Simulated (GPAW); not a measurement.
# rock-salt (TiN)₁₋ₓ(TaN)ₓ at x = 1: the N K absorption edge

Aim: the N K edge in rock-salt (TiN)₁₋ₓ(TaN)ₓ at x = 1, one member of a composition series.

Program: GPAW 26.7.0. Level of theory: X-ray absorption from dipole matrix elements to empty bands, plane-wave PAW LDA, without spin-orbit coupling. Results are calculated unless marked as measured.

**1. Starting point**

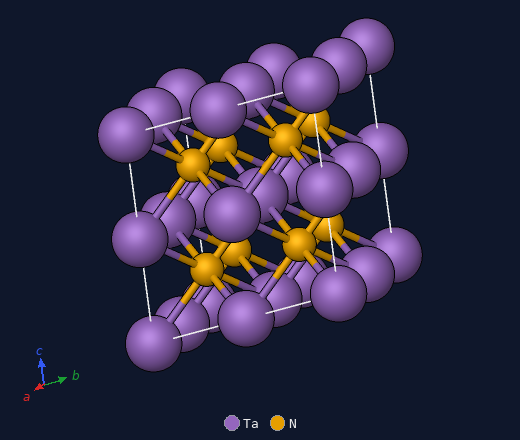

Start, viewed slightly off an axis; tantalum purple, nitrogen orange. Bonds to atoms that aren't drawn are left out. Some periodic images of atoms are drawn too.

Structure file:

```cif
data_structure
_symmetry_space_group_name_H-M 'Fm-3m'
_symmetry_Int_Tables_number 225
_cell_length_a 4.3400
_cell_length_b 4.3400
_cell_length_c 4.3400
_cell_angle_alpha 90.000
_cell_angle_beta 90.000
_cell_angle_gamma 90.000
_cell_volume 81.75
loop_
_atom_site_label
_atom_site_type_symbol
_atom_site_symmetry_multiplicity
_atom_site_Wyckoff_symbol
_atom_site_fract_x
_atom_site_fract_y
_atom_site_fract_z
_atom_site_occupancy
Ta1 Ta 4 a 0.00000 0.00000 0.00000 1
N1 N 4 b 0.00000 0.00000 0.50000 1
```

**2. The field without a hole**

The ground state comes first: it tells whether the system has a gap, which decides how the excited electron is treated.

File scf.py:

```python
import numpy as np
from ase import Atoms
from ase.parallel import parprint, paropen
from gpaw import GPAW, PW, FermiDirac, Mixer, MixerDif, setup_paths
from gpaw.test import gen
setup_paths.insert(0, '.')
gen('N', name='nch1s', xcname='LDA', corehole=(1, 0, 0), write_xml=True)
from gpaw.mpi import world
world.barrier()

atoms = Atoms('TaNTaNTaNTaNTaNTaNTaNTaN',
    cell=[[0, 4.34, 4.34],
     [4.34, 0, 4.34],
     [4.34, 4.34, 0]],
    scaled_positions=[[0, 0, 0],
     [0.75, 0.25, 0.25],
     [0, 0, 0.5],
     [0.75, 0.25, 0.75],
     [0, 0.5, 0],
     [0.75, 0.75, 0.25],
     [0, 0.5, 0.5],
     [0.75, 0.75, 0.75],
     [0.5, 0, 0],
     [0.25, 0.25, 0.25],
     [0.5, 0, 0.5],
     [0.25, 0.25, 0.75],
     [0.5, 0.5, 0],
     [0.25, 0.75, 0.25],
     [0.5, 0.5, 0.5],
     [0.25, 0.75, 0.75]],
    pbc=True)
atoms.calc = calc = GPAW(legacy_gpaw=True, mode=PW(500, force_complex_dtype=True), xc='LDA', setups={1: 'nch1s'},
    kpts={'size': (5, 5, 5), 'gamma': True}, occupations=FermiDirac(0.05),
    charge=0, mixer=Mixer(0.1, 5, 50), maxiter=150,
    convergence={'density': 0.0001, 'eigenstates': 1e-6}, txt='scf.txt')
energy = atoms.get_potential_energy() + calc.get_reference_energy()
ef = calc.get_fermi_level()
out = dict(energy=energy, fermi=ef, forces=atoms.get_forces().tolist())
parprint(f'all-electron energy {energy:.4f} eV, Fermi level {ef:.4f} eV')
ev = np.array([[calc.get_eigenvalues(k, s) for k in range(len(calc.get_ibz_k_points()))] for s in range(calc.get_number_of_spins())])
out['homo'], out['lumo'], out['counts'] = ev[ev < ef].max(), ev[ev > ef].min(), sorted(set((ev < ef).sum((0, 2)).tolist()))
out['filled'] = (ev[:, 0] < ef).sum(1).tolist()
import json
with paropen('out.json', 'w') as f:
    json.dump(out, f)
```

Launch:

```sh
$ OMP_NUM_THREADS=1 mpirun -n 4 gpaw python scf.py
```

Numbers of over 12 decimals in the logs are rounded to 6 here.

The log of the run:

```text
Input parameters:
  convergence: {density: 0.0001,
                eigenstates: 1e-06}
  kpts: {gamma: True,
         size: (5, 5, 5)}
  maxiter: 150
  mixer: {backend: pulay,
          beta: 0.1,
          method: separate,
          nmaxold: 5,
          weight: 50}
  mode: {ecut: 500.0,
         force_complex_dtype: True,
         name: pw}
  occupations: {fixmagmom: False,
                name: fermi-dirac,
                width: 0.05}
  setups: {1: nch1s}

Initialize ...

[... PAW data sets ...]

Reference energy: -3403145.552202  # eV

Spin-paired calculation

[... convergence settings ...]
Symmetries present (total): 8
  [... symmetry matrices ...]

125 k-points: 5 x 5 x 5 Monkhorst-Pack grid
18 k-points in the irreducible part of the Brillouin zone
       k-points in crystal coordinates                weights
   0:     0.00000000    0.00000000    0.00000000          1/125
   1:     0.00000000    0.20000000    0.20000000          2/125
   2:     0.00000000    0.40000000    0.40000000          2/125
   3:     0.20000000   -0.40000000   -0.40000000          4/125
   4:     0.20000000    0.20000000    0.00000000          4/125
   5:     0.20000000    0.20000000    0.20000000          8/125
   6:     0.20000000    0.40000000   -0.40000000          8/125
   7:     0.20000000    0.40000000    0.20000000          8/125
   8:     0.20000000    0.40000000    0.40000000          8/125
   9:     0.40000000   -0.20000000   -0.40000000          8/125
          ...
  17:     0.40000000    0.40000000    0.40000000          8/125

Wave functions: Plane wave expansion
  Cutoff energy: 500.000 eV
  Number of coefficients (min, max): 4111, 4161
  Pulay-stress correction: 0.000000 eV/Ang^3 (de/decut=0.000000)
  Using FFTW library
  Wavefunction extrapolation:
    Improved wavefunction reuse through dual PAW basis

Occupation numbers: Fermi-Dirac:
  width: 0.0500  # eV

Eigensolver
   Davidson(niter=2)

Densities:
  Coarse grid: 32*32*32 grid
  Fine grid: 64*64*64 grid
  Total Charge: 0.000000

Density mixing:
  Method: separate
  Backend: pulay
  Linear mixing parameter: 0.1
  old densities: 5
  Width of damping distribution: 1.1
  Damping of long wavelength oscillations: 50

[... Hamiltonian set-up ...]
Number of atoms: 16
Number of atomic orbitals: 136
Number of bands in calculation: 91
Number of valence electrons: 144
Bands to converge: occupied

... initialized

Initializing position-dependent things.

Density initialized from atomic densities
Creating initial wave functions:
  91 bands from LCAO basis set

                           N
                    N
                      N

               N    Ta    N
              Ta   N
               Ta   N
        Ta    N    Ta

            Ta
              Ta
       Ta

Atomic positions and initial magnetic moments

Positions:
   0 Ta     0.000000    0.000000    0.000000    ( 0.0000,  0.0000,  0.0000)
   1 N      2.170000    4.340000    4.340000    ( 0.0000,  0.0000,  0.0000)
   2 Ta     2.170000    2.170000    0.000000    ( 0.0000,  0.0000,  0.0000)
   3 N      4.340000    6.510000    4.340000    ( 0.0000,  0.0000,  0.0000)
   4 Ta     2.170000    0.000000    2.170000    ( 0.0000,  0.0000,  0.0000)
   5 N      4.340000    4.340000    6.510000    ( 0.0000,  0.0000,  0.0000)
   6 Ta     4.340000    2.170000    2.170000    ( 0.0000,  0.0000,  0.0000)
[...]
13 N      4.340000    2.170000    4.340000    ( 0.0000,  0.0000,  0.0000)
  14 Ta     4.340000    4.340000    4.340000    ( 0.0000,  0.0000,  0.0000)
  15 N      6.510000    4.340000    4.340000    ( 0.0000,  0.0000,  0.0000)

Unit cell:
           periodic     x           y           z      points  spacing
  1. axis:    yes    0.000000    4.340000    4.340000    32     0.1566
  2. axis:    yes    4.340000    0.000000    4.340000    32     0.1566
  3. axis:    yes    4.340000    4.340000    0.000000    32     0.1566

  Lengths:   6.137687   6.137687   6.137687
  Angles:   60.000000  60.000000  60.000000

Effective grid spacing dv^(1/3) = 0.1709

iter:   1  -186.080881
iter:   2  -179.859069   -0.53  -1.02
iter:   3  -173.922119   -0.02  -1.14
iter:   4  -174.249807   -0.80  -1.57
iter:   5  -181.753813   -0.09  -1.62
iter:   6  -174.104538   -0.37  -1.23
iter:   7  -174.373172   -1.51  -2.16
iter:   8  -174.329871   -1.12  -2.02
iter:   9  -174.323082c  -2.19  -2.38
iter:  10  -174.303640c  -3.28  -2.40
iter:  11  -174.296738c  -3.84  -2.54
iter:  12  -174.291399c  -2.27  -2.62
iter:  13  -174.285210c  -3.75  -2.86
iter:  14  -174.284121c  -4.45  -3.26
iter:  15  -174.284084c  -5.27  -3.98
iter:  16  -174.284087c  -6.02c -4.14c

Converged after 16 iterations.

Dipole moment: (-0.000000, 0.000000, 0.000000) |e|*Ang

Energy contributions relative to reference atoms: (reference = -3403145.552202)

Kinetic:       +149.924217
Potential:     -139.874145
External:        +0.000000
XC:            -181.814840
Entropy (-ST):   -0.048762
Local:           -2.494940
SIC:             +0.000000
--------------------------
Free energy:   -174.308468
Extrapolated:  -174.284087

Showing only first 2 kpts
 Kpt  Band  Eigenvalues  Occupancy
  0    70     15.88098    1.26723
  0    71     15.88098    1.26723
  0    72     17.86982    0.00000
  0    73     17.88112    0.00000

  1    70     16.05376    0.10355
  1    71     16.86211    0.00000
  1    72     16.86214    0.00000
  1    73     16.86214    0.00000

Fermi level: 15.90837

No gap
No difference between direct/indirect transitions

Forces in eV/Ang:
  0 Ta    0.00000    0.00000    0.00000
  1 N     0.00000    0.00000    0.00000
  2 Ta   -0.00000    0.00000    0.00000
  3 N    -0.00000    0.00000    0.00000
  4 Ta   -0.00000    0.00000    0.00000
  5 N    -0.00000    0.00000    0.00000
  6 Ta    0.00000   -0.00000    0.00000
[...]
13 N    -0.00000   -0.00000   -0.00000
 14 Ta    0.00000   -0.00000   -0.00000
 15 N     0.00000    0.00000    0.00000
Scalar-relativistic atomic LDA calculation for N (Nitrogen, Z=7)
Core hole in 1s state (1s occupation: 2.0)
300 radial gridpoints.
|------------------------------------------------|
|------------------------------------------------|
[... the atom generator's iteration count ...]

Energy contributions:
-------------------------
Kinetic:      +53.816217
XC:            -6.142385
Potential:   -101.727472
-------------------------
Total:        -54.053639

state      eigenvalue         ekin         rmax
-----------------------------------------------
1s^2.0 :   -14.019608    21.782698        0.149
2s^2.0 :    -0.676924     2.368146        1.016
2p^3.0 :    -0.265967     1.838177        0.965
-----------------------------------------------
(units: Bohr and Hartree)

Generating PAW setup
Kinetic energy of the core from tauc = 43.592016
Cutoffs:
rc(s)=1.140
rc(p)=1.000
rc(d)=1.090
rc(vbar)=1.120
rc(comp)=1.090
rc(nct)=1.140

Kinetic energy of the core states: 43.565395
Charge: 0.0
Core electrons: 2.0
Valence electrons: 5.0
Pseudo-core charge: 0.013034
Shape function alpha=8.417
Pseudo-electron charge 5.012684
state    eigenvalue         norm
--------------------------------
2s(2) :    -0.676924     1.071713
*s    :     0.323076
2p(3) :    -0.265967     0.952074
*p    :     0.734033
*d    :     0.000000
--------------------------------

Diagonalizing with gridspacing h=0.050

state   all-electron     PAW
-------------------------------
2s:      -0.676924    -0.677975
2p:      -0.265967    -0.268121
*d:                    0.048644
*f:                    0.076426
-------------------------------
all-electron energy -3403319.8363 eV, Fermi level 15.9084 eV
```

Elapsed: 2.2 min, on 4 MPI ranks of Intel Xeon at 2.50GHz (Skylake/Cascade Lake), shared host; peak memory 0.35 GiB.

The mesh shows no gap, so the system is treated as a metal and the core electron is put at the Fermi level (neutral cell).

**3. Cell without a hole, the energy reference**

The photon energy needs a difference of total energies, so the cell and mesh of the coming hole run are first run without a hole.

scf.py: that of step 2 with these lines changed.

```diff
@@ -32,3 +32,3 @@
 atoms.calc = calc = GPAW(legacy_gpaw=True, mode=PW(500, force_complex_dtype=True), xc='LDA', setups={1: 'nch1s'},
-    kpts={'size': (5, 5, 5), 'gamma': True}, occupations=FermiDirac(0.05),
+    kpts={'size': (5, 5, 5), 'gamma': True}, occupations=FermiDirac(0.1),
     charge=0, mixer=Mixer(0.1, 5, 50), maxiter=150,
```

The log of the run:

```text
Input parameters:
  convergence: {density: 0.0001,
                eigenstates: 1e-06}
  kpts: {gamma: True,
         size: (5, 5, 5)}
  maxiter: 150
  mixer: {backend: pulay,
          beta: 0.1,
          method: separate,
          nmaxold: 5,
          weight: 50}
  mode: {ecut: 500.0,
         force_complex_dtype: True,
         name: pw}
  occupations: {fixmagmom: False,
                name: fermi-dirac,
[...]
2s(2) :    -0.676924     1.071713
*s    :     0.323076
2p(3) :    -0.265967     0.952074
*p    :     0.734033
*d    :     0.000000
--------------------------------

Diagonalizing with gridspacing h=0.050

state   all-electron     PAW
-------------------------------
2s:      -0.676924    -0.677975
2p:      -0.265967    -0.268121
*d:                    0.048644
*f:                    0.076426
-------------------------------
all-electron energy -3403319.8391 eV, Fermi level 15.9063 eV
[key lines of the parts left out:]
Converged after 26 iterations.
Dipole moment: (-0.000000, 0.000000, 0.000000) |e|*Ang
Free energy:   -174.379339
Fermi level: 15.90630
```

The job ended after 3 min (4 MPI ranks; peak memory 0.35 GiB; 12 min of CPU time).

Reference energy: -3403319.839 eV with the cores included.

[end of part 1 of 2]

[Banner, clock and machine lines of the logs are left out without a mark of their own.]

[Logs are printed without paths, hosts, clocks, repeated set-up lines and the standing remarks that a program may print on its own settings, such as how far it seeks lower states.]

[Hosts, paths, dates, database ids (printed as entryN), source tags and the programs' standing remarks are cut or masked in the printed files.]

[Lists of maxima count a maximum above −3 eV only where it reaches 4 % of the highest in the window and stands out from its surroundings by 2 % of it (1.5 % where it reaches 55 %); shoulders and weaker maxima are passed over, and of the rest the first, up to two pre-edge ones and the few strongest are named.]
